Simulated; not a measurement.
## C5H10O: geometry relaxation (part 1 of 2)

The run: geometry relaxation of C5H10O, SMILES OC1CCCC1. Method and program: HF/STO-3G, RHF.

The geometry comes from this level: PBE0-D4/def2-TZVP. Figures and captions count atoms from 1; the log counts them from 0 in places.

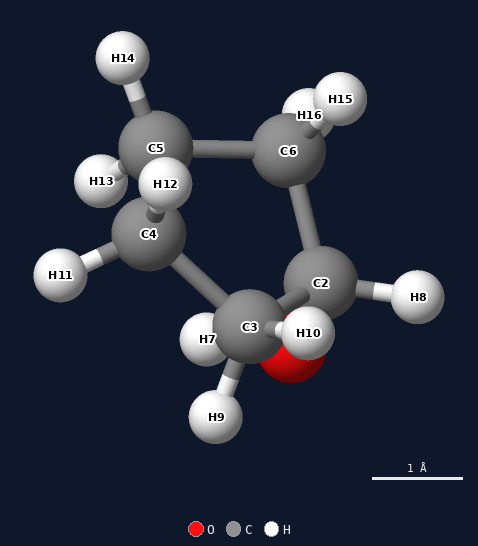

Fig. 1: The input geometry (ball-and-stick view, seen at a tilt; atoms are numbered from 1 in the order of the input). Bond lengths as drawn: C–C 1.52 to 1.54 Å, C–H 1.09 to 1.10 Å, C–O 1.42 Å and H–O 0.96 Å.

## The input
```yaml
crystal:
  periodic: [false, false, false]
  atoms:
    - symbol: O
      position_ang: [0.395280, 2.037580, 0.510240]
    - symbol: C
      position_ang: [0.339420, 0.684520, 0.932600]
    - symbol: C
      position_ang: [1.267900, -0.226220, 0.110430]
    - symbol: C
      position_ang: [0.367510, -0.975980, -0.894860]
    - symbol: C
      position_ang: [-1.024560, -0.356480, -0.734960]
    - symbol: C
      position_ang: [-1.046780, 0.080720, 0.725460]
    - symbol: H
      position_ang: [0.157330, 2.074940, -0.420280]
    - symbol: H
      position_ang: [0.623740, 0.716690, 1.985710]
    - symbol: H
      position_ang: [2.030600, 0.385540, -0.375750]
    - symbol: H
      position_ang: [1.796190, -0.926660, 0.761020]
    - symbol: H
      position_ang: [0.737580, -0.915300, -1.920000]
    - symbol: H
      position_ang: [0.324400, -2.038130, -0.639810]
    - symbol: H
      position_ang: [-1.139870, 0.513970, -1.392260]
    - symbol: H
      position_ang: [-1.830240, -1.045770, -0.993960]
    - symbol: H
      position_ang: [-1.160320, -0.798390, 1.369600]
    - symbol: H
      position_ang: [-1.838180, 0.788950, 0.976830]
basis:
  gaussian:
    orbitals: STO-3G
total_charge: 0
hamiltonian:
  xc: hf
relax:
  f_tol: 0.002
output:
  orbitals: {seedname: orbitals}
```

Launch command:
```bash
dft run run.yaml --threads 1 --pin off --max-ram 3480MiB --events-out events.jsonl --progress --plain --runs-dir runs
```

## What the program printed
```
The last accepted step is kept in runs//last_step.txt (removed where the run ends without a failure and the disk answers)
Functional definition: HF
  name "HF"
  exchange = exact_x
  correlation = 0
630 factors; integrals over basis functions are off by at most 1.4e-5 eV
mean field evaluation 1: about -7255.3013 eV, gradient 2.5e1 eV
mean field evaluation 2: about -7255.6429 eV, gradient 2.4e1 eV
mean field evaluation 4: about -7257.7829 eV, gradient 1.5e0 eV
mean field evaluation 8: about -7257.7913 eV, gradient 7.4e-6 eV
mean field -7257.79128917 eV, -266.7189103694 hartree, gradient 4.5e-5 eV, S^2 0.000000; 0 other end points of the search recorded, 0 dependent functions left out
the calculation of the forces begins
reference -7257.79128917 eV, -266.7189103694 hartree; 24, 24 occupied and 16, 16 virtual orbitals, 630 factors
relax step   1: F+E_penalty+E_count = -7257.79128917 eV  Δ(F+E_penalty+E_count) = +0.000e0 eV  max|allowed force component| = 1.998e0 eV/Å  Δτ_max = 0.0000 Å  (27 SCF iters, accepted)
these checks for a lower state are left out or cut short: starts, cluster_reference, orbital_swaps, neighbouring_geometries, increment
630 factors; integrals over basis functions are off by at most 1.4e-5 eV
mean field evaluation 16: about -7257.9103 eV, gradient 2.5e-5 eV
mean field -7257.91032060 eV, -266.7232846939 hartree, gradient 2.5e-5 eV, S^2 0.000000; 0 other end points of the search recorded, 0 dependent functions left out
[... from here on the field's lines of each further geometry are left out, up to the last ...]
relax step   2: F+E_penalty+E_count = -7257.91032060 eV  Δ(F+E_penalty+E_count) = -1.190e-1 eV  max|allowed force component| = 2.821e-1 eV/Å  Δτ_max = 0.0751 Å  (22 SCF iters, accepted)
relax step   3: F+E_penalty+E_count = -7257.92062295 eV  Δ(F+E_penalty+E_count) = -1.030e-2 eV  max|allowed force component| = 1.145e-1 eV/Å  Δτ_max = 0.0525 Å  (22 SCF iters, accepted)
relax step   4: F+E_penalty+E_count = -7257.92302776 eV  Δ(F+E_penalty+E_count) = -2.405e-3 eV  max|allowed force component| = 1.459e-1 eV/Å  Δτ_max = 0.0347 Å  (22 SCF iters, accepted)
relax step   5: F+E_penalty+E_count = -7257.92836983 eV  Δ(F+E_penalty+E_count) = -5.342e-3 eV  max|allowed force component| = 7.394e-2 eV/Å  Δτ_max = 0.1161 Å  (28 SCF iters, accepted)
relax step   6: F+E_penalty+E_count = -7257.92205771 eV  Δ(F+E_penalty+E_count) = +6.312e-3 eV  max|allowed force component| = 5.224e-1 eV/Å  Δτ_max = 0.1915 Å  (28 SCF iters, rejected (line search))
relax step   7: F+E_penalty+E_count = -7257.93200757 eV  Δ(F+E_penalty+E_count) = -3.638e-3 eV  max|allowed force component| = 1.021e-1 eV/Å  Δτ_max = 0.0779 Å  (21 SCF iters, accepted)
relax step   8: F+E_penalty+E_count = -7257.93469358 eV  Δ(F+E_penalty+E_count) = -2.686e-3 eV  max|allowed force component| = 1.412e-1 eV/Å  Δτ_max = 0.0977 Å  (22 SCF iters, accepted)
relax step   9: F+E_penalty+E_count = -7257.93624486 eV  Δ(F+E_penalty+E_count) = -1.551e-3 eV  max|allowed force component| = 9.459e-2 eV/Å  Δτ_max = 0.0221 Å  (22 SCF iters, accepted)
relax step  10: F+E_penalty+E_count = -7257.93906865 eV  Δ(F+E_penalty+E_count) = -2.824e-3 eV  max|allowed force component| = 9.199e-2 eV/Å  Δτ_max = 0.0781 Å  (21 SCF iters, accepted)
relax step  11: F+E_penalty+E_count = -7257.93978969 eV  Δ(F+E_penalty+E_count) = -7.210e-4 eV  max|allowed force component| = 2.132e-1 eV/Å  Δτ_max = 0.1268 Å  (28 SCF iters, accepted)
relax step  12: F+E_penalty+E_count = -7257.94202357 eV  Δ(F+E_penalty+E_count) = -2.234e-3 eV  max|allowed force component| = 1.377e-1 eV/Å  Δτ_max = 0.0158 Å  (23 SCF iters, accepted)
relax step  13: F+E_penalty+E_count = -7257.94340480 eV  Δ(F+E_penalty+E_count) = -1.381e-3 eV  max|allowed force component| = 1.994e-2 eV/Å  Δτ_max = 0.0327 Å  (22 SCF iters, accepted)
relax step  14: F+E_penalty+E_count = -7257.94457621 eV  Δ(F+E_penalty+E_count) = -1.171e-3 eV  max|allowed force component| = 2.988e-2 eV/Å  Δτ_max = 0.0754 Å  (21 SCF iters, accepted)
relax step  15: F+E_penalty+E_count = -7257.94175543 eV  Δ(F+E_penalty+E_count) = +2.821e-3 eV  max|allowed force component| = 2.135e-1 eV/Å  Δτ_max = 0.1461 Å  (28 SCF iters, rejected (line search))
relax step  16: F+E_penalty+E_count = -7257.89810333 eV  Δ(F+E_penalty+E_count) = +4.647e-2 eV  max|allowed force component| = 8.347e-1 eV/Å  Δτ_max = 0.0730 Å  (22 SCF iters, rejected (line search))
relax step  17: F+E_penalty+E_count = -7257.94512614 eV  Δ(F+E_penalty+E_count) = -5.499e-4 eV  max|allowed force component| = 9.638e-3 eV/Å  Δτ_max = 0.0244 Å  (22 SCF iters, accepted)
relax step  18: F+E_penalty+E_count = -7257.94599011 eV  Δ(F+E_penalty+E_count) = -8.640e-4 eV  max|allowed force component| = 4.373e-2 eV/Å  Δτ_max = 0.0751 Å  (21 SCF iters, accepted)
relax step  19: F+E_penalty+E_count = -7257.94607954 eV  Δ(F+E_penalty+E_count) = -8.943e-5 eV  max|allowed force component| = 1.002e-1 eV/Å  Δτ_max = 0.0651 Å  (21 SCF iters, accepted)
relax step  20: F+E_penalty+E_count = -7257.94650684 eV  Δ(F+E_penalty+E_count) = -4.273e-4 eV  max|allowed force component| = 7.386e-2 eV/Å  Δτ_max = 0.0084 Å  (23 SCF iters, accepted)
relax step  21: F+E_penalty+E_count = -7257.94679059 eV  Δ(F+E_penalty+E_count) = -2.837e-4 eV  max|allowed force component| = 5.829e-3 eV/Å  Δτ_max = 0.0150 Å  (23 SCF iters, accepted)
relax step  22: F+E_penalty+E_count = -7257.94703944 eV  Δ(F+E_penalty+E_count) = -2.489e-4 eV  max|allowed force component| = 1.599e-2 eV/Å  Δτ_max = 0.0339 Å  (22 SCF iters, accepted)
relax step  23: F+E_penalty+E_count = -7257.94132743 eV  Δ(F+E_penalty+E_count) = +5.712e-3 eV  max|allowed force component| = 2.711e-1 eV/Å  Δτ_max = 0.1694 Å  (27 SCF iters, rejected (line search))
relax step  24: F+E_penalty+E_count = -7257.93069535 eV  Δ(F+E_penalty+E_count) = +1.634e-2 eV  max|allowed force component| = 4.855e-1 eV/Å  Δτ_max = 0.0230 Å  (23 SCF iters, rejected (line search))
relax step  25: F+E_penalty+E_count = -7257.94712624 eV  Δ(F+E_penalty+E_count) = -8.680e-5 eV  max|allowed force component| = 1.847e-3 eV/Å  Δτ_max = 0.0103 Å  (23 SCF iters, accepted)
relax step  26: F+E_penalty+E_count = -7257.94735666 eV  Δ(F+E_penalty+E_count) = -2.304e-4 eV  max|allowed force component| = 3.753e-2 eV/Å  Δτ_max = 0.0583 Å  (21 SCF iters, accepted)
relax step  27: F+E_penalty+E_count = -7257.94743345 eV  Δ(F+E_penalty+E_count) = -7.678e-5 eV  max|allowed force component| = 2.794e-2 eV/Å  Δτ_max = 0.0096 Å  (23 SCF iters, accepted)
relax step  28: F+E_penalty+E_count = -7257.94754532 eV  Δ(F+E_penalty+E_count) = -1.119e-4 eV  max|allowed force component| = 1.182e-2 eV/Å  Δτ_max = 0.0252 Å  (22 SCF iters, accepted)
relax step  29: F+E_penalty+E_count = -7257.94761878 eV  Δ(F+E_penalty+E_count) = -7.346e-5 eV  max|allowed force component| = 1.304e-2 eV/Å  Δτ_max = 0.0305 Å  (22 SCF iters, accepted)
relax step  30: F+E_penalty+E_count = -7257.94765800 eV  Δ(F+E_penalty+E_count) = -3.922e-5 eV  max|allowed force component| = 1.549e-2 eV/Å  Δτ_max = 0.0245 Å  (22 SCF iters, accepted)
relax step  31: F+E_penalty+E_count = -7257.94767292 eV  Δ(F+E_penalty+E_count) = -1.492e-5 eV  max|allowed force component| = 1.525e-2 eV/Å  Δτ_max = 0.0135 Å  (23 SCF iters, accepted)
relax step  32: F+E_penalty+E_count = -7257.94769260 eV  Δ(F+E_penalty+E_count) = -1.968e-5 eV  max|allowed force component| = 7.438e-3 eV/Å  Δτ_max = 0.0072 Å  (23 SCF iters, accepted)
relax step  33: F+E_penalty+E_count = -7257.94769936 eV  Δ(F+E_penalty+E_count) = -6.764e-6 eV  max|allowed force component| = 2.875e-3 eV/Å  Δτ_max = 0.0078 Å  (23 SCF iters, accepted)
relax step  34: F+E_penalty+E_count = -7257.94770106 eV  Δ(F+E_penalty+E_count) = -1.691e-6 eV  max|allowed force component| = 1.563e-3 eV/Å  Δτ_max = 0.0060 Å  (23 SCF iters, accepted)
the calculation of the forces begins
reference -7257.94770137 eV, -266.7246584116 hartree; 24, 24 occupied and 16, 16 virtual orbitals, 631 factors
relax step  35: F+E_penalty+E_count = -7257.94770137 eV  Δ(F+E_penalty+E_count) = -3.118e-7 eV  max|allowed force component| = 6.465e-4 eV/Å  Δτ_max = 0.0035 Å  (23 SCF iters, accepted)
631 factors; integrals over basis functions are off by at most 3.4e-5 eV
mean field evaluation 256: about -7257.9477 eV, gradient 1.6e-4 eV
```

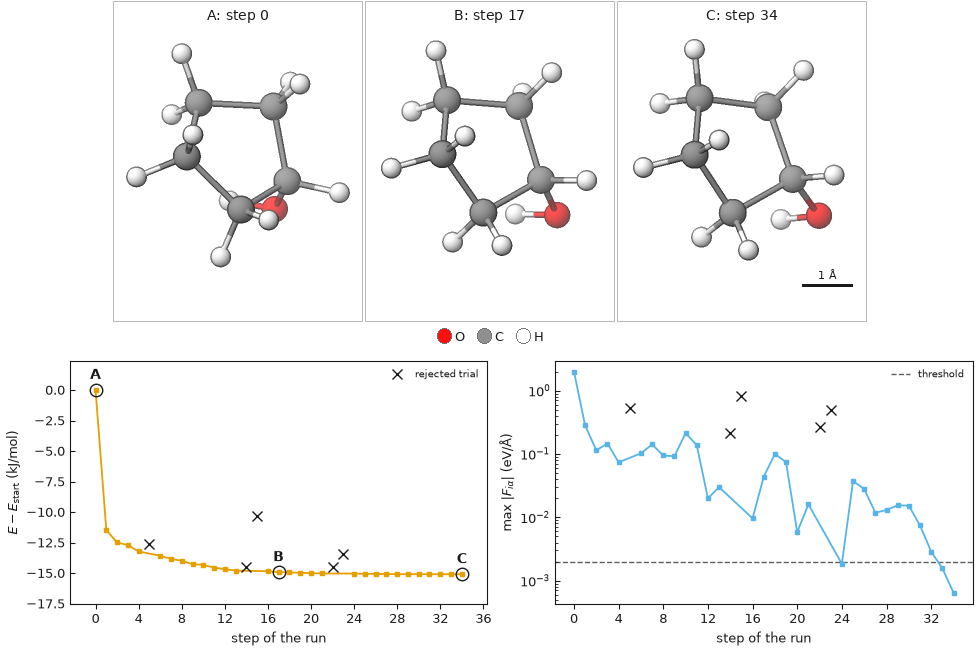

Fig. 2: Frames of the relaxation (ball-and-stick view, seen at a tilt) above the curves, on which the letters mark them (the first geometry is step 0 here and step 1 in the log).

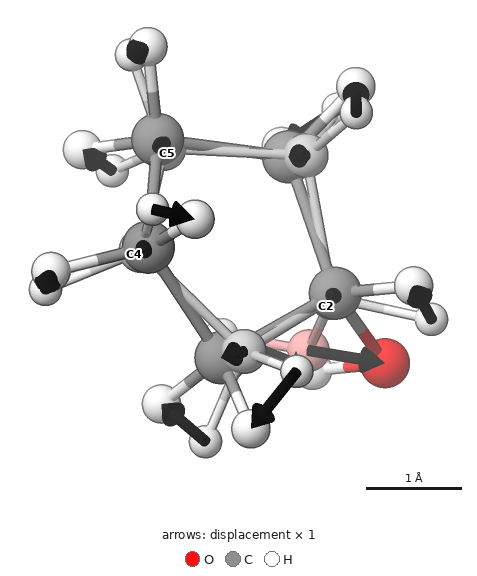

Fig. 3: Start (faint) and end (solid) with the displacements as black arrows, at true length (ball-and-stick view, seen at a tilt). The two geometries are laid on each other by the best rigid fit. The energy falls by 15.1 kJ/mol in 34 geometry steps. The largest force component goes from 2 to 0.00065 eV/Å. The line search rejected the trial steps at points 5, 14, 15, 22, 23 (counted from 0) and went back. H7 moves most after the best rigid fit: 1.04 Å. By element the largest moves are H 1.04 Å, O 0.88 Å, C 0.34 Å. Among the contacts that change: C2–C6 1.526 → 1.568 Å, O1–H7 0.961 → 0.991 Å, C5–C6 1.525 → 1.551 Å, C2–C3 1.539 → 1.558 Å. Among the angles that change: C2–O1–H7 108.4° → 104.2°, C5–C6–H16 114.7° → 111.3°, C2–C6–C5 103.3° → 106.7°. (Atoms are counted from 1 in the order of the input.)

```
mean field -7257.94770137 eV, -266.7246584116 hartree, gradient 2.4e-5 eV, S^2 0.000000; 1 other end points of the search recorded, 0 dependent functions left out
the calculation of the forces begins
reference -7257.94770137 eV, -266.7246584116 hartree; 24, 24 occupied and 16, 16 virtual orbitals, 631 factors
Total energy: -7257.94770137 eV, -266.7246584116 hartree
Atom 0 at     0.626606     1.901932     1.334314 Å, force     0.000006     0.000313     0.000322 eV/Å
Atom 1 at     0.347932     0.542230     0.981271 Å, force    -0.000466    -0.000647    -0.000572 eV/Å
Atom 2 at     1.247143    -0.019458    -0.160087 Å, force     0.000394    -0.000066     0.000065 eV/Å
Atom 3 at     0.402466    -1.143168    -0.790114 Å, force     0.000146    -0.000013    -0.000370 eV/Å
Atom 4 at    -1.038472    -0.583538    -0.770920 Å, force     0.000482    -0.000018     0.000425 eV/Å
Atom 5 at    -1.124965     0.291083     0.507321 Å, force    -0.000545     0.000206     0.000240 eV/Å
Atom 6 at     0.471140     2.408006     0.496488 Å, force     0.000085     0.000002    -0.000211 eV/Å
Atom 7 at     0.532060    -0.035728     1.892008 Å, force     0.000062     0.000089    -0.000084 eV/Å
Atom 8 at     1.432150     0.762634    -0.894498 Å, force    -0.000056    -0.000011     0.000109 eV/Å
Atom 9 at     2.207227    -0.367513     0.210041 Å, force    -0.000044    -0.000034    -0.000086 eV/Å
Atom 10 at     0.732518    -1.399836    -1.793408 Å, force     0.000068    -0.000017     0.000052 eV/Å
Atom 11 at     0.463391    -2.038835    -0.175906 Å, force    -0.000072     0.000068    -0.000021 eV/Å
Atom 12 at    -1.203582     0.029506    -1.653782 Å, force    -0.000054     0.000015     0.000089 eV/Å
Atom 13 at    -1.783674    -1.374491    -0.775285 Å, force    -0.000006     0.000121     0.000111 eV/Å
Atom 14 at    -1.690148    -0.210048     1.287692 Å, force    -0.000018     0.000041    -0.000128 eV/Å
Atom 15 at    -1.621793     1.237205     0.304875 Å, force     0.000017    -0.000049     0.000059 eV/Å
Dipole moment:    -0.093125    -0.122336    -0.287295 e Å
```

## Trajectory as extended XYZ (Å, eV, eV/Å), 14 of the 35 frames kept, from step=1 to step=35
```
16
Properties=species:S:1:pos:R:3:forces:R:3 step=1 energy=-7257.79129
O     0.3953    2.0376    0.5102    0.7384   1.2684   1.9984
C     0.3394    0.6845    0.9326    0.2013   0.3693   0.2750
C     1.2679   -0.2262    0.1104    1.2623  -0.3251   0.0067
C     0.3675   -0.9760   -0.8949    0.3655  -0.7944  -0.5693
C    -1.0246   -0.3565   -0.7350   -0.9362   0.2134  -0.9497
C    -1.0468    0.0807    0.7255   -1.1678  -0.4298   0.9248
H     0.1573    2.0749   -0.4203   -0.5184  -0.4114  -1.7913
H     0.6237    0.7167    1.9857    0.0168  -0.1398   0.1152
H     2.0306    0.3855   -0.3757   -0.1707  -0.1816  -0.0445
H     1.7962   -0.9267    0.7610   -0.1742   0.1442  -0.1611
H     0.7376   -0.9153   -1.9200   -0.0688   0.0898   0.2093
H     0.3244   -2.0381   -0.6398    0.0270   0.2728  -0.0235
H    -1.1399    0.5140   -1.3923    0.1083  -0.2898   0.2417
H    -1.8302   -1.0458   -0.9940    0.2117   0.0417   0.1483
H    -1.1603   -0.7984    1.3696   -0.0016   0.3171  -0.2067
H    -1.8382    0.7890    0.9768    0.1065  -0.1449  -0.1733
16
Properties=species:S:1:pos:R:3:forces:R:3 step=4 energy=-7257.92303
O     0.4572    2.0809    0.6175   -0.0305  -0.1031  -0.0480
C     0.3493    0.6875    0.9517    0.0204   0.0446   0.0597
C     1.2897   -0.2164    0.0866   -0.1459   0.0161   0.0057
C     0.3777   -0.9909   -0.9075    0.0132   0.0051  -0.0093
C    -1.0472   -0.4051   -0.7398    0.0395   0.0064   0.0437
C    -1.0803    0.1172    0.7118    0.0864  -0.0099  -0.0413
H     0.1981    2.1190   -0.3393    0.0181   0.0367   0.0536
H     0.6187    0.6221    2.0103   -0.0061   0.0209  -0.0119
H     2.0190    0.4010   -0.4325   -0.0083   0.0037  -0.0001
H     1.8379   -0.9053    0.7228    0.0110   0.0062  -0.0147
H     0.7289   -0.8969   -1.9316    0.0001  -0.0215  -0.0080
H     0.3732   -2.0488   -0.6589   -0.0059  -0.0102  -0.0036
H    -1.1982    0.4182   -1.4348   -0.0095  -0.0066  -0.0063
H    -1.8202   -1.1447   -0.9301    0.0089  -0.0033  -0.0148
H    -1.2560   -0.7077    1.3983   -0.0161   0.0239  -0.0074
H    -1.8478    0.8701    0.8754    0.0247  -0.0090   0.0027
```

Cost: the run behind this (16 atoms in its input) needed 41 s (wall time) on one thread of Arm Neoverse V2. The host was shared, so the time is rough. The program was a development build.
